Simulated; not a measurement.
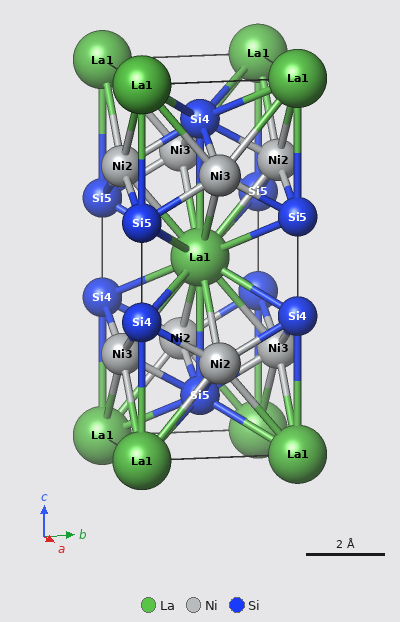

Figure 1. The input geometry (ball-and-stick view of the cell 2 times as large as that of the calculation, set on its symmetry axes, seen slightly off an axis; atoms are numbered from 1 in the order of the input). An atom can appear more than once, as a periodic image.

Geometry relaxation of LaNi2Si2 (part 1 of 2)

- system: LaNi2Si2 (5 atoms in the cell)
- method: DFT PBE + D4, scalar-relativistic, plane waves, PAW, spin-polarised

It belongs to a series of runs on one base structure; here: volume × 1.04. Figures and captions count atoms from 1; the log counts them from 0 in places.

### Output
```
La: projections on atomic orbitals take those of the free atom [Kr 4d10] 4f0 5s2 5p6 5d1 6s2, of charge +0.00 (hamiltonian.pseudopotentials.projection_atoms); the dataset's partial waves leave at most 1.9e-5 of an orbital's norm unspanned inside its sphere
Engine: dft, aarch64-unknown-linux-gnu
Pseudopotentials: kind: paw
Pseudopotential: La, paw, valence charge 11, recommended cutoff 420 eV (normal), La.paw
Pseudopotential: Ni, paw, valence charge 18, recommended cutoff 420 eV (normal), Ni.paw
Pseudopotential: Si, paw, valence charge 4, recommended cutoff 420 eV (normal), Si.paw
Functional definition: PBE
  parameter kappa = 0.804
  parameter beta = 0.06672455060314922
  exchange = pbe_x(kappa = kappa, mu = beta*pi^2/3)
  correlation = pbe_c(beta = beta)
Crystal: 5 atoms, lattice volume = 82.884 Å³
Basis set: ecut = 420 eV, 1653 PW (Γ), exchange–correlation on 80×80×80 points (8 copies of the dense FFT grid, shifted against one another)
Bands: 34, of which v1, the nominal top of the filled ones, is band 28 counted from 1 (27 counted from 0)
Symmetry: 8 space group operations
Space group: I-4m2 (ITA 119), of the structure as read, at distance tolerance 4.4e-5 Å
Magnetic group: BNS 139.538 (UNI 1198), of the structure as read, at distance tolerance 4.4e-5 Å
k-points: 59 of 512 (time reversal used)
Non-local potential: La, projectors of the file, l = 0: 3, l = 1: 2, l = 2: 2, l = 3: 3
Non-local potential: Ni, projectors of the file, l = 0: 3, l = 1: 2, l = 2: 3, l = 3: 1
Non-local potential: Si, projectors of the file, l = 0: 2, l = 1: 2, l = 2: 2
PAW form: soft (Blöchl's): semilocal exchange-correlation on the pseudo side does not see the compensation charge
PAW one-centre angular grid: La, 590 points (default); XC on 64 Gauss nodes
PAW one-centre angular grid: Ni, 590 points (default); XC on 64 Gauss nodes
PAW one-centre angular grid: Si, 110 points (default); XC on 64 Gauss nodes
Initial density: superposition of atomic densities (chi_scale 0.1, normalization cell, long waves kept (reshape's long-wave potential 0.00 eV rms))
Starting moments: Σ|m| = 0.1 μB on 2 of 5 sites
Starting magnetic order: antiferromagnet; an inversion exchanges its spin sublattices: spin-degenerate at every k-point
Initial wavefunctions: pseudopotential atomic-orbital guess
Functional: x = pbe(κ = 0.804, μ = 0.2195149727645171), c = pbe(β = 0.06672455060314922)
SCF iter   1: F=—  HF=-19209.095808 eV  |F-HF|=—  |Δ(HF+E_count)|=         —  Δρ=7.68e-2 (↑7.68e-2 ↓7.68e-2)  dr2=1.67e1  dr2_m=1.12e-2  M=-0.000 μB ∫|m|=0.154 μB  β_m=0.30  ethr=3.10e-3  ⟨swp⟩=6.2  Hψ=15980  notcnv=0
Mixer restart at iter 1: flushing history
preconditioner: auto → Kerker (q_TF=auto, 2.548 Å⁻¹)  [metal: Δε(μ)=0.003 eV  Ē_g=6.670 eV  σ=0.050 eV  W_gap=0.03  n_scr=30 (ndim 8)  ℏωp=24.8 eV  f_vac=0.000  D(μ)=8.05/eV (n_scr^D=102)]
spin=Collinear: Kerker preconditioning applied to the charge; magnetization (m = ρ↑ − ρ↓) channel mixes plain (no charge-response kernel on spin).
SCF iter   2: F=—  HF=-19203.665152 eV  |F-HF|=—  |Δ(HF+E_count)|=    5.43e0  Δρ=2.61e-2 (↑2.61e-2 ↓2.61e-2)  dr2=1.12e0  dr2_m=4.02e-4  M=-0.000 μB ∫|m|=0.087 μB  β_m=0.27  ethr=3.10e-3  ⟨swp⟩=3.7  Hψ=10382  notcnv=0  defer=166
SCF iter   3: F=—  HF=-19204.756375 eV  |F-HF|=—  |Δ(HF+E_count)|=    1.09e0  Δρ=1.15e-2 (↑1.15e-2 ↓1.15e-2)  dr2=3.02e-1  dr2_m=4.84e-4  M=-0.000 μB ∫|m|=0.082 μB  β_m=0.63  ethr=2.04e-3  ⟨swp⟩=2.1  Hψ=6990  notcnv=0  defer=192
SCF iter   4: F=—  HF=-19206.641663 eV  |F-HF|=—  |Δ(HF+E_count)|=    1.89e0  Δρ=1.97e-2 (↑1.97e-2 ↓1.97e-2)  dr2=1.08e0  dr2_m=8.79e-4  M=-0.000 μB ∫|m|=0.051 μB  β_m=0.44  ethr=5.49e-4  ⟨swp⟩=2.9  Hψ=7638  notcnv=0  defer=192  recentre
SCF iter   5: F=—  HF=-19206.523602 eV  |F-HF|=—  |Δ(HF+E_count)|=   1.18e-1  Δρ=5.25e-3 (↑5.25e-3 ↓5.23e-3)  dr2=6.98e-2  dr2_m=1.21e-3  M=-0.000 μB ∫|m|=0.055 μB  β_m=0.62  ethr=5.49e-4  ⟨swp⟩=2.9  Hψ=6264  notcnv=0  defer=192
SCF iter   6: F=—  HF=-19207.084832 eV  |F-HF|=—  |Δ(HF+E_count)|=         —  Δρ=2.34e-3 (↑2.22e-3 ↓2.34e-3)  dr2=1.95e-2  dr2_m=1.13e-3  M=-0.000 μB ∫|m|=0.021 μB  β_m=0.62  ethr=1.27e-4  ⟨swp⟩=3.3  Hψ=9134  notcnv=0  defer=196
Mixer restart at iter 6: flushing history
SCF iter   7: F=—  HF=-19207.090203 eV  |F-HF|=—  |Δ(HF+E_count)|=   5.37e-3  Δρ=2.18e-3 (↑2.18e-3 ↓2.03e-3)  dr2=6.81e-3  dr2_m=3.99e-4  M=-0.000 μB ∫|m|=0.014 μB  β_m=0.63  ethr=3.54e-5  ⟨swp⟩=2.2  Hψ=6075  notcnv=0  defer=196
SCF iter   8: F=—  HF=-19207.088749 eV  |F-HF|=—  |Δ(HF+E_count)|=   1.45e-3  Δρ=2.41e-3 (↑2.27e-3 ↓2.41e-3)  dr2=1.66e-2  dr2_m=1.56e-4  M=-0.000 μB ∫|m|=0.009 μB  β_m=0.50  ethr=1.24e-5  ⟨swp⟩=2.0  Hψ=7745  notcnv=0  defer=196
SCF iter   9: F=—  HF=-19207.086877 eV  |F-HF|=—  |Δ(HF+E_count)|=   1.87e-3  Δρ=3.77e-4 (↑3.77e-4 ↓3.40e-4)  dr2=2.20e-4  dr2_m=4.09e-6  M=-0.000 μB ∫|m|=0.002 μB  β_m=0.75  ethr=1.24e-5  ⟨swp⟩=2.1  Hψ=6302  notcnv=0  defer=196
SCF iter  10: F=—  HF=-19207.087317 eV  |F-HF|=—  |Δ(HF+E_count)|=   4.40e-4  Δρ=5.62e-4 (↑5.29e-4 ↓5.62e-4)  dr2=7.04e-4  dr2_m=4.39e-7  M=-0.000 μB ∫|m|=0.001 μB  β_m=0.75  ethr=4.00e-7  ⟨swp⟩=2.0  Hψ=7797  notcnv=0  defer=202
SCF iter  11: F=—  HF=-19207.087334 eV  |F-HF|=—  |Δ(HF+E_count)|=   1.76e-5  Δρ=2.59e-4 (↑2.59e-4 ↓2.47e-4)  dr2=1.77e-4  dr2_m=3.07e-7  M=-0.000 μB ∫|m|=0.001 μB  β_m=0.88  ethr=4.00e-7  ⟨swp⟩=2.0  Hψ=6272  notcnv=0  defer=202
SCF iter  12: F=—  HF=-19207.087349 eV  |F-HF|=—  |Δ(HF+E_count)|=   1.48e-5  Δρ=2.20e-5 (↑1.83e-5 ↓2.20e-5)  dr2=6.89e-7  dr2_m=1.13e-7  M=-0.000 μB ∫|m|=0.000 μB  β_m=0.87  ethr=3.23e-7  ⟨swp⟩=2.0  Hψ=5503  notcnv=0  defer=202
SCF iter  13: F=—  HF=-19207.087351 eV  |F-HF|=—  |Δ(HF+E_count)|=   2.39e-6  Δρ=2.33e-5 (↑2.33e-5 ↓2.28e-5)  dr2=1.08e-6  dr2_m=2.20e-8  M=-0.000 μB ∫|m|=0.000 μB  β_m=0.93  ethr=1.25e-9  ⟨swp⟩=2.0  Hψ=7271  notcnv=0  defer=202
SCF iter  14: F=—  HF=-19207.087351 eV  |F-HF|=—  |Δ(HF+E_count)|=   5.47e-8  Δρ=6.22e-6 (↑6.01e-6 ↓6.22e-6)  dr2=1.19e-7  dr2_m=2.78e-10  M=-0.000 μB ∫|m|=0.000 μB  β_m=0.96  ethr=1.25e-9  ⟨swp⟩=2.0  Hψ=5738  notcnv=0  defer=202
SCF iter  15: F=—  HF=-19207.087351 eV  |F-HF|=—  |Δ(HF+E_count)|=   2.72e-8  Δρ=3.23e-6 (↑3.19e-6 ↓3.23e-6)  dr2=2.84e-8  dr2_m=1.43e-11  M=-0.000 μB ∫|m|=0.000 μB  β_m=0.98  ethr=2.16e-10  ⟨swp⟩=2.2  Hψ=5200  notcnv=0  defer=202
SCF iter  16: F=-19207.087351 eV  HF=-19207.087351 eV  |F-HF|=5.60e-10  |Δ(HF+E_count)|=  2.62e-10  Δρ=4.67e-7 (↑4.67e-7 ↓4.65e-7)  dr2=6.09e-10  dr2_m=7.23e-14  M=-0.000 μB ∫|m|=0.000 μB  ethr=5.16e-11  ⟨swp⟩=9.1  Hψ=15499  notcnv=0
WARN: the starting moments were not kept: the SCF closed with an absolute magnetisation of 4.7e-7 μB, where they sum to 0.1 μB in size (2 sites). That is at most 0.1 of that sum. Measured as dr2_m measures the in/out step, that magnetisation stands 6.6e-14 eV from none, at or under the dr2_threshold of 1.0e-7 eV: it is no larger than a step whose dr2_m would equal this threshold. The system may hold no moment; this SCF shows only that its start led to no more than that. To try another start: raise the starting moments (crystal.atoms[].spin, magnetization.per_species, magnetization.initial_magnetization, or on a non-collinear deck that types none of these the spinor_matrix: blocks that start its atoms; where the total moment is fixed, keep their sum and leave initial_magnetization as it is; typed ones take the place of any that the run laid by itself, positive ones on a crystal's lanthanoids without a Hubbard term where scf.initial_density.shell_occupations: [] is typed) or, if the notice of its spin-set hold's release reads "site moments contracting" or "site moments show no strong build", lengthen the hold (scf.mixing.spin_hold: { on: { confirm: 4 } }). Each may lead to a state that holds a moment. A second SCF, from the converged charge density, with the starting moments and any scf.initial_density.shell_occupations laid on it anew, would have followed, and was not run: the deck does not ask for one (magnetization.retry_lost_moments is false, the default). To let it run, set magnetization.retry_lost_moments: true and run the deck again, where that key's refused combinations let it; where memory then withholds it, that run's warning says so.
SCF 1 converged in 16 iterations: F = -19207.087351 eV  dr2 = 6.09e-10
  greatest PAW one-centre occupation: 1.001 electrons in one spin orbital (limit 2), on the Ni atom at site 2 (counted from 0), in its partial waves of l = 1
relax step   1: F+E_penalty+E_count = -19207.08735144 eV  Δ(F+E_penalty+E_count) = +0.000e0 eV  max|allowed force component| = 7.401e-2 eV/Å  Δτ_max = 0.0000 Å  P = -4.659 GPa  Ω = 82.884 Å³  fix = [volume]  reactions: volume -4.659 GPa  (16 SCF iters, dr2 threshold 1.00e-7 eV, accepted)
Initial density: handed on by an earlier stage of this run
Starting moments: Σ|m| = 0.1 μB on 2 of 5 sites; this step starts from the density that it was given
Initial wavefunctions: those handed on with the density
iter 1 solved again at ethr=1.42e-7 eV; its pass at ethr=3.10e-3 eV (dr2=7.82e-5 eV) is discarded
SCF iter   1: F=—  HF=-19207.087760 eV  |F-HF|=—  |Δ(HF+E_count)|=         —  Δρ=1.17e-4 (↑1.17e-4 ↓1.17e-4)  dr2=8.00e-5  dr2_m=3.52e-10  M=-0.000 μB ∫|m|=0.000 μB  β_m=0.65  ethr=1.42e-7  ⟨swp⟩=2.1  Hψ=19843  notcnv=0
preconditioner: auto → Kerker (q_TF=auto, 2.146 Å⁻¹)  [metal: Δε(μ)=0.021 eV  Ē_g=7.113 eV  σ=0.050 eV  W_gap=0.23  n_scr=10 (ndim 8)  ℏωp=24.8 eV  f_vac=0.000  D(μ)=4.80/eV (n_scr^D=36)]
spin=Collinear: Kerker preconditioning applied to the charge; magnetization (m = ρ↑ − ρ↓) channel mixes plain (no charge-response kernel on spin).
SCF iter   2: F=—  HF=-19207.087742 eV  |F-HF|=—  |Δ(HF+E_count)|=   1.81e-5  Δρ=1.01e-4 (↑1.01e-4 ↓1.01e-4)  dr2=4.70e-5  dr2_m=6.74e-11  M=-0.000 μB ∫|m|=0.000 μB  β_m=0.51  ethr=1.42e-7  ⟨swp⟩=2.0  Hψ=5696  notcnv=0
SCF iter   3: F=—  HF=-19207.087754 eV  |F-HF|=—  |Δ(HF+E_count)|=   1.20e-5  Δρ=7.25e-5 (↑7.25e-5 ↓7.25e-5)  dr2=1.47e-5  dr2_m=2.31e-11  M=-0.000 μB ∫|m|=0.000 μB  β_m=0.46  ethr=8.55e-8  ⟨swp⟩=2.0  Hψ=5606  notcnv=0
SCF iter   4: F=—  HF=-19207.087749 eV  |F-HF|=—  |Δ(HF+E_count)|=   4.70e-6  Δρ=1.85e-5 (↑1.85e-5 ↓1.85e-5)  dr2=1.51e-6  dr2_m=1.67e-12  M=-0.000 μB ∫|m|=0.000 μB  β_m=0.63  ethr=2.67e-8  ⟨swp⟩=2.0  Hψ=5800  notcnv=0
SCF iter   5: F=—  HF=-19207.087749 eV  |F-HF|=—  |Δ(HF+E_count)|=   2.29e-7  Δρ=4.53e-6 (↑4.52e-6 ↓4.53e-6)  dr2=4.02e-8  dr2_m=2.06e-13  M=0.000 μB ∫|m|=0.000 μB  β_m=0.81  ethr=2.75e-9  ⟨swp⟩=2.0  Hψ=5857  notcnv=0
SCF iter   6: F=—  HF=-19207.087749 eV  |F-HF|=—  |Δ(HF+E_count)|=   1.30e-8  Δρ=3.24e-6 (↑3.24e-6 ↓3.24e-6)  dr2=2.84e-8  dr2_m=1.69e-14  M=0.000 μB ∫|m|=0.000 μB  β_m=0.91  ethr=7.32e-11  ⟨swp⟩=2.0  Hψ=7169  notcnv=0
SCF iter   7: F=-19207.087749 eV  HF=-19207.087749 eV  |F-HF|=9.07e-8  |Δ(HF+E_count)|=   5.26e-8  Δρ=5.56e-6 (↑5.56e-6 ↓5.56e-6)  dr2=9.67e-8  dr2_m=1.62e-15  M=0.000 μB ∫|m|=0.000 μB  ethr=5.16e-11  ⟨swp⟩=2.3  Hψ=11969  notcnv=0
the starting moments were not kept: the SCF closed with an absolute magnetisation of 4.9e-8 μB, where they sum to 0.1 μB in size (2 sites). That is at most 0.1 of that sum. Measured as dr2_m measures the in/out step, that magnetisation stands 1.1e-15 eV from none, at or under the dr2_threshold of 3.4e-7 eV: it is no larger than a step whose dr2_m would equal this threshold.
SCF 2 converged in 7 iterations: F = -19207.087749 eV  dr2 = 9.67e-8
relax step   2: F+E_penalty+E_count = -19207.08774856 eV  Δ(F+E_penalty+E_count) = -3.971e-4 eV  max|allowed force component| = 4.390e-2 eV/Å  Δτ_max = 0.0035 Å  P = -4.611 GPa  Ω = 82.884 Å³  energy of the carried Pulay correction = -7.068e-18 eV  fix = [volume]  reactions: volume -4.611 GPa  (7 SCF iters, dr2 threshold 3.42e-7 eV, accepted)
Basis set: ecut = 420 eV, 1645 PW (Γ), exchange–correlation on 80×80×80 points (8 copies of the dense FFT grid, shifted against one another)
iter 1 solved again at ethr=2.56e-7 eV; its pass at ethr=3.10e-3 eV (dr2=1.41e-4 eV) is discarded
SCF iter   1: F=—  HF=-19207.088070 eV  |F-HF|=—  |Δ(HF+E_count)|=         —  Δρ=2.14e-4 (↑2.14e-4 ↓2.14e-4)  dr2=1.56e-4  dr2_m=6.53e-9  M=-0.000 μB ∫|m|=0.000 μB  β_m=0.65  ethr=2.56e-7  ⟨swp⟩=2.1  Hψ=20796  notcnv=0
preconditioner: auto → Kerker (q_TF=auto, 2.146 Å⁻¹)  [metal: Δε(μ)=0.015 eV  Ē_g=7.115 eV  σ=0.050 eV  W_gap=0.17  n_scr=10 (ndim 8)  ℏωp=24.8 eV  f_vac=0.000  D(μ)=4.99/eV (n_scr^D=36)]
spin=Collinear: Kerker preconditioning applied to the charge; magnetization (m = ρ↑ − ρ↓) channel mixes plain (no charge-response kernel on spin).
SCF iter   2: F=—  HF=-19207.088013 eV  |F-HF|=—  |Δ(HF+E_count)|=   5.75e-5  Δρ=2.09e-4 (↑2.09e-4 ↓2.09e-4)  dr2=1.22e-4  dr2_m=1.08e-9  M=-0.000 μB ∫|m|=0.000 μB  β_m=0.38  ethr=2.56e-7  ⟨swp⟩=2.0  Hψ=6374  notcnv=0
SCF iter   3: F=—  HF=-19207.088024 eV  |F-HF|=—  |Δ(HF+E_count)|=   1.11e-5  Δρ=6.58e-5 (↑6.58e-5 ↓6.58e-5)  dr2=2.87e-5  dr2_m=1.12e-9  M=0.000 μB ∫|m|=0.000 μB  β_m=0.49  ethr=2.23e-7  ⟨swp⟩=2.0  Hψ=5504  notcnv=0
SCF iter   4: F=—  HF=-19207.088023 eV  |F-HF|=—  |Δ(HF+E_count)|=   1.16e-6  Δρ=3.05e-5 (↑3.05e-5 ↓3.05e-5)  dr2=5.31e-6  dr2_m=1.16e-11  M=0.000 μB ∫|m|=0.000 μB  β_m=0.68  ethr=5.23e-8  ⟨swp⟩=2.1  Hψ=5848  notcnv=0
SCF iter   5: F=—  HF=-19207.088024 eV  |F-HF|=—  |Δ(HF+E_count)|=   1.08e-6  Δρ=1.31e-5 (↑1.31e-5 ↓1.31e-5)  dr2=2.69e-7  dr2_m=2.14e-13  M=0.000 μB ∫|m|=0.000 μB  β_m=0.84  ethr=9.66e-9  ⟨swp⟩=2.0  Hψ=5927  notcnv=0
SCF iter   6: F=—  HF=-19207.088024 eV  |F-HF|=—  |Δ(HF+E_count)|=   1.33e-7  Δρ=5.10e-6 (↑5.10e-6 ↓5.10e-6)  dr2=5.15e-8  dr2_m=9.07e-14  M=0.000 μB ∫|m|=0.000 μB  β_m=0.92  ethr=4.89e-10  ⟨swp⟩=2.0  Hψ=7083  notcnv=0
SCF iter   7: F=-19207.088024 eV  HF=-19207.088024 eV  |F-HF|=2.85e-8  |Δ(HF+E_count)|=   4.28e-8  Δρ=3.16e-6 (↑3.16e-6 ↓3.15e-6)  dr2=2.97e-8  dr2_m=7.56e-15  M=0.000 μB ∫|m|=0.000 μB  ethr=9.36e-11  ⟨swp⟩=3.1  Hψ=14271  notcnv=0
the starting moments were not kept: the SCF closed with an absolute magnetisation of 1.5e-7 μB, where they sum to 0.1 μB in size (2 sites). That is at most 0.1 of that sum. Measured as dr2_m measures the in/out step, that magnetisation stands 2.1e-14 eV from none, at or under the dr2_threshold of 1.2e-7 eV: it is no larger than a step whose dr2_m would equal this threshold.
SCF 3 converged in 7 iterations: F = -19207.088024 eV  dr2 = 2.97e-8
```

The run behind this (5 atoms in its input) took 31 s of wall time on 8 threads of Arm Neoverse V1, with a peak memory of 0.59 GiB. Launch command: `dft run input.yaml --threads 8 --pin off --max-ram 12288MiB --backend cpu --events-out ev --progress --plain --runs-dir out`. The host was shared, and the program was a development build.
